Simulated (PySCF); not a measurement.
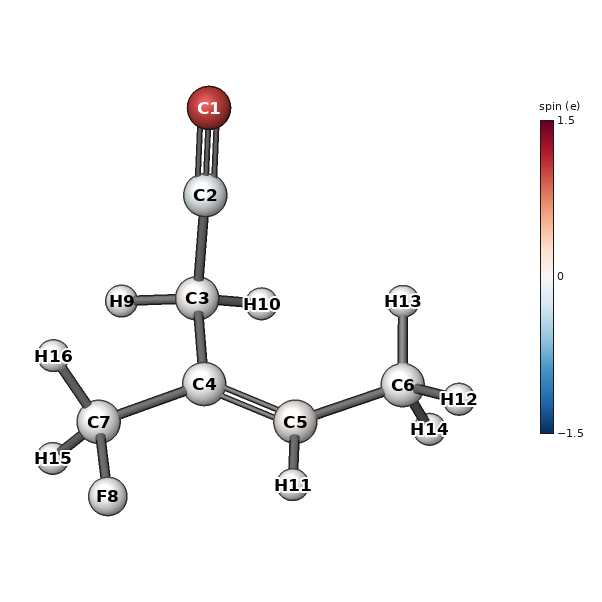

Atoms are coloured by their Mulliken spin populations. Charge 0, doublet. The geometry was computed by an optimisation with GFN2-xTB. No frequency run is at hand to confirm it as a minimum. Level of theory: UKS B3LYP, pcH-1 on C F H, non-relativistic (PySCF 2.14.0).

List the Mulliken spin populations.

| atom | value (e) |
| --- | --- |
| C1 | 1.02 |
| C2 | −0.09 |
| C3 | 0.03 |
| C4 | 0.00 |
| C5 | 0.05 |
| C6 | 0.00 |
| C7 | 0.00 |
| F8 | 0.00 |
| H9 | 0.00 |
| H10 | 0.00 |
| H11 | 0.00 |
| H12 | 0.00 |
| H13 | 0.00 |
| H14 | 0.00 |
| H15 | 0.00 |
| H16 | 0.00 |

Mulliken values depend strongly on the basis set.

Timing: the PySCF run behind this (16 atoms in its input) needed 90 s of wall time on one thread of Arm Neoverse V2, with a peak memory of 1.1 GiB. The host was shared with other jobs.
